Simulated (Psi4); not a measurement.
**C4H8O2 (SMILES C1COCOC1) at TPSSh/6-31G(d) (spherical functions)**

What is the vertical ionisation energy of C4H8O2 at TPSSh/6-31G* (spherical functions)? The job is set up through a QCSchema input.

The results are computed with Psi4 1.11.

2 further runs of the same task are left out: 2 set aside as unsound or not needed. Runs told in other sessions of the task aren't counted.

### 1 The system as given

C4H8O2: 14 atoms, total charge 0, spin state singlet. SMILES: `C1COCOC1`. The shape is that of a PBE0-D4/def2-TZVP optimisation. This is one conformer, not always the lowest.

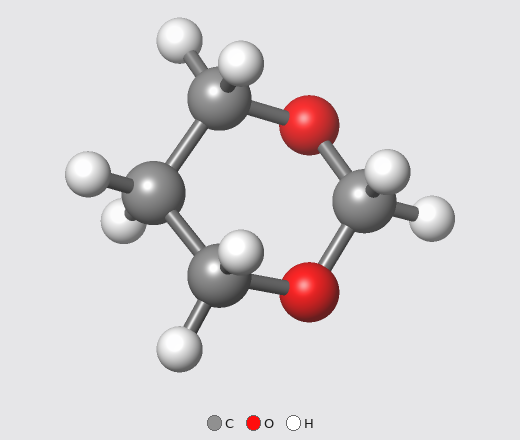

The structure, seen from a chosen angle (carbon grey, oxygen red, hydrogen white).

### 2 The energy at TPSSh/6-31G(d) (spherical functions)

File job.json:

```json
{
 "schema_name": "qcschema_input",
 "schema_version": 1,
 "molecule": {
  "schema_name": "qcschema_molecule",
  "schema_version": 2,
  "symbols": ["C", "C", "O", "C", "O", "C", "H", "H", "H", "H", "H", "H", "H", "H"],
  "geometry": [-2.10562733, 0.53445234, -0.71100945, 0.01816027, 2.41918959, -0.30592776, 2.34399739, 1.38972349, -1.12484058, 2.84906449, -0.88119819, 0.11156943, 1.03791318, -2.73594548, -0.358122, -1.36657434, -1.95495947, 0.50695683, -2.39530345, 0.24968951, -2.73675807, -3.8694599, 1.24379884, 0.10128932, -0.2725741, 4.15626364, -1.37694894, 0.15329458, 2.91781273, 1.711884, 2.97238802, -0.53758929, 2.1707284, 4.64530586, -1.5835716, -0.60801938, -2.68622679, -3.46806318, 0.03992991, -1.32430117, -1.74965962, 2.57928719],
  "molecular_charge": 0,
  "molecular_multiplicity": 1,
  "fix_symmetry": "c1",
  "fix_com": true,
  "fix_orientation": true
 },
 "driver": "energy",
 "model": {
  "method": "tpssh",
  "basis": "6-31G*"
 },
 "keywords": {
  "puream": true,
  "e_convergence": 1e-09,
  "d_convergence": 1e-08,
  "scf_type": "pk",
  "dft_radial_points": 99,
  "dft_spherical_points": 590,
  "scf_properties": ["MAYER_INDICES", "LOWDIN_CHARGES", "MULLIKEN_CHARGES"]
 }
}
```

On the command line:

```console
$ psi4 --qcschema job.json -n 1 --memory 2200MB
```

stdout:

```text
[...]
  Running in c1 symmetry.
[...]
  Nuclear repulsion =  266.505431739162987
[...]
  Multiplicity = 1
[...]
  Nalpha       = 24
  Nbeta        = 24
[...]
    Number of basis functions: 100
[...]
   @RKS iter   1:  -307.39937255108509   -1.33189e-01   7.43642e-03 ADIIS/DIIS
[...]
   @RKS iter  11:  -307.67687799519268   -3.75167e-12   7.46950e-09 DIIS
[...]
    Orbital Energies [Eh]
    ---------------------
    Doubly Occupied:
       1A    -19.068783     2A    -19.068763     3A    -10.204634
       4A    -10.165961     5A    -10.165960     6A    -10.118391
       7A     -1.052058     8A     -0.983106     9A     -0.773311
      10A     -0.657272    11A     -0.654360    12A     -0.561483
      13A     -0.498107    14A     -0.473612    15A     -0.456726
      16A     -0.435195    17A     -0.422032    18A     -0.387916
      19A     -0.375764    20A     -0.340707    21A     -0.305300
      22A     -0.296605    23A     -0.245202    24A     -0.237254
[...]
  @RKS Final Energy:  -307.67687799519268
   => Energetics <=
    Nuclear Repulsion Energy =            266.5054317391629866
    One-Electron Energy =                -946.4158792381018657
    Two-Electron Energy =                 410.2409320772458727
    DFT Exchange-Correlation Energy =     -38.0073625734996554
    Empirical Dispersion Energy =           0.0000000000000000
    VV10 Nonlocal Energy =                  0.0000000000000000
    Total Energy =                       -307.6768779951926831
[...]
 Multipole Moments:
 ------------------------------------------------------------------------------------
     Multipole            Electronic (a.u.)      Nuclear  (a.u.)        Total (a.u.)
 ------------------------------------------------------------------------------------
 L = 1.  Multiply by 2.5417464519 to convert [e a0] to [Debye]
 Dipole X            :        -21.2003980           20.6485462           -0.5518519
 Dipole Y            :          9.0947029           -8.8361893            0.2585136
 Dipole Z            :         12.8236722          -12.3727739            0.4508983
 Magnitude           :                                                    0.7580759
[...]
  Mulliken Charges: (a.u.)
   Center  Symbol    Alpha    Beta     Spin     Total
       1     C     3.16379  3.16379  0.00000 -0.32759
       2     C     3.03578  3.03578  0.00000 -0.07155
       3     O     4.23231  4.23231  0.00000 -0.46462
       4     C     2.92070  2.92070  0.00000  0.15861
       5     O     4.23231  4.23231  0.00000 -0.46462
       6     C     3.03577  3.03577  0.00000 -0.07155
       7     H     0.41076  0.41076  0.00000  0.17849
       8     H     0.42229  0.42229  0.00000  0.15543
       9     H     0.41429  0.41429  0.00000  0.17141
      10     H     0.43173  0.43173  0.00000  0.13655
      11     H     0.44064  0.44064  0.00000  0.11872
[...]
```

The result, in JSON:

```text
{
 "driver": "energy",
 "model": {
  "method": "tpssh",
  "basis": "6-31G*"
 },
 "success": true,
 "return_result": -307.6768779951927,
 "properties": {
  "calcinfo_nbasis": 100,
  "calcinfo_nmo": 100,
  "calcinfo_nalpha": 24,
  "calcinfo_nbeta": 24,
  "calcinfo_natom": 14,
  "nuclear_repulsion_energy": 266.505431739163,
  "return_energy": -307.6768779951927,
  "scf_one_electron_energy": -946.4158792381019,
  "scf_two_electron_energy": 410.2409320772459,
  "scf_xc_energy": -38.007362573499655,
  "scf_dipole_moment": [-0.5518518930525964, 0.2585135825988072, 0.45089828019681555],
  "scf_total_energy": -307.6768779951927,
  "scf_iterations": 11
 }
}
```

Wall time 90 s (1 thread of AMD EPYC 7B13 (Zen 3), shared host); peak memory 1.3 GiB.

### 3 The doublet cation

File job.json:

```json
{
  "schema_name": "qcschema_input",
  "schema_version": 1,
  "molecule": {
    "schema_name": "qcschema_molecule",
    "schema_version": 2,
    "symbols": ["C", "C", "O", "C", "O", "C", "H", "H", "H", "H", "H", "H", "H", "H"],
    "geometry": [-2.10562733, 0.53445234, -0.71100945, 0.01816027, 2.41918959, -0.30592776, 2.34399739, 1.38972349, -1.12484058, 2.84906449, -0.88119819, 0.11156943, 1.03791318, -2.73594548, -0.358122, -1.36657434, -1.95495947, 0.50695683, -2.39530345, 0.24968951, -2.73675807, -3.8694599, 1.24379884, 0.10128932, -0.2725741, 4.15626364, -1.37694894, 0.15329458, 2.91781273, 1.711884, 2.97238802, -0.53758929, 2.1707284, 4.64530586, -1.5835716, -0.60801938, -2.68622679, -3.46806318, 0.03992991, -1.32430117, -1.74965962, 2.57928719],
    "molecular_charge": 1,
    "molecular_multiplicity": 2,
    "fix_symmetry": "c1",
    "fix_com": true,
    "fix_orientation": true
  },
  "driver": "energy",
  "model": {
    "method": "tpssh",
    "basis": "6-31G*"
  },
  "keywords": {
    "reference": "uks",
    "puream": true,
    "e_convergence": 1e-09,
    "d_convergence": 1e-08,
    "scf_type": "pk",
    "dft_radial_points": 99,
    "dft_spherical_points": 590,
    "maxiter": 100
  }
}
```

On the command line:

```console
$ psi4 --qcschema job.json -n 1 --memory 2200MB
```

stdout:

```text
[...]
  Running in c1 symmetry.
[...]
  Nuclear repulsion =  266.505431739162987
[...]
  Multiplicity = 2
[...]
  Nalpha       = 24
  Nbeta        = 23
[...]
    Number of basis functions: 100
[...]
   @UKS iter   1:  -307.16378712567729    1.02397e-01   5.64924e-03 DIIS/ADIIS
[...]
   @UKS iter  21:  -307.32794850802605   -6.53699e-12   6.01127e-09 DIIS
[...]
   @S^2 Observed:                7.542744870E-01
[...]
    Orbital Energies [Eh]
    ---------------------
    Alpha Occupied:
       1A    -19.366056     2A    -19.366035     3A    -10.451373
       4A    -10.389437     5A    -10.389435     6A    -10.332715
       7A     -1.330150     8A     -1.263830     9A     -1.003945
      10A     -0.899661    11A     -0.892818    12A     -0.803098
      13A     -0.734432    14A     -0.729566    15A     -0.702275
      16A     -0.664670    17A     -0.664568    18A     -0.618294
      19A     -0.616760    20A     -0.565856    21A     -0.554066
      22A     -0.549167    23A     -0.518311    24A     -0.500268
    Alpha Virtual:
      25A     -0.114900    26A     -0.106655    27A     -0.089964
[...]
  @UKS Final Energy:  -307.32794850802605
   => Energetics <=
    Nuclear Repulsion Energy =            266.5054317391629866
    One-Electron Energy =                -934.7714601349042596
    Two-Electron Energy =                 398.6034836909812498
    DFT Exchange-Correlation Energy =     -37.6654038032660239
    Empirical Dispersion Energy =           0.0000000000000000
    VV10 Nonlocal Energy =                  0.0000000000000000
    Total Energy =                       -307.3279485080260542
  UHF NO Occupations:
  HONO-2 :   22  A 1.9995882
  HONO-1 :   23  A 1.9988891
[...]
 Multipole Moments:
 ------------------------------------------------------------------------------------
     Multipole            Electronic (a.u.)      Nuclear  (a.u.)        Total (a.u.)
 ------------------------------------------------------------------------------------
 L = 1.  Multiply by 2.5417464519 to convert [e a0] to [Debye]
 Dipole X            :        -20.5533849           20.6485462            0.0951612
 Dipole Y            :          8.8989158           -8.8361893            0.0627265
 Dipole Z            :         12.8725582          -12.3727739            0.4997843
 Magnitude           :                                                    0.5126155
[...]
```

The result, in JSON:

```text
{
 "driver": "energy",
 "model": {
  "method": "tpssh",
  "basis": "6-31G*"
 },
 "success": true,
 "return_result": -307.32794850802605,
 "properties": {
  "calcinfo_nbasis": 100,
  "calcinfo_nmo": 100,
  "calcinfo_nalpha": 24,
  "calcinfo_nbeta": 23,
  "calcinfo_natom": 14,
  "nuclear_repulsion_energy": 266.505431739163,
  "return_energy": -307.32794850802605,
  "scf_one_electron_energy": -934.7714601349043,
  "scf_two_electron_energy": 398.60348369098125,
  "scf_xc_energy": -37.665403803266024,
  "scf_dipole_moment": [0.09516124416857963, 0.06272648772274358, 0.4997843370184718],
  "scf_total_energy": -307.32794850802605,
  "scf_iterations": 21
 }
}
```

Run time: 4.4 min. Hardware: 1 thread of AMD EPYC 7B13 (Zen 3), shared host; peak memory 1.3 GiB.

### 4 Results

Level: TPSSh/6-31G* (spherical functions).

```
                                          quantity          value
                      singlet C4H8O2: total energy  -307.67688 Eh
                     singlet C4H8O2: dipole moment         1.93 D
                       singlet C4H8O2: HOMO energy       -6.46 eV
                       singlet C4H8O2: LUMO energy        2.52 eV
                     singlet C4H8O2: HOMO–LUMO gap        8.98 eV
                      doublet cation: total energy  -307.32795 Eh
doublet cation: HOMO energy (highest over α and β)      -12.97 eV
 doublet cation: LUMO energy (lowest over α and β)      -12.30 eV
                              doublet cation: ⟨S²⟩          0.754
vertical ionisation energy (to the doublet cation)       9.495 eV
```

**Reading.** Removing an electron at fixed nuclei costs 9.49 eV (219 kcal/mol). −ε(HOMO) before ionisation, 6.46 eV, is 3.04 eV below this ionisation energy.
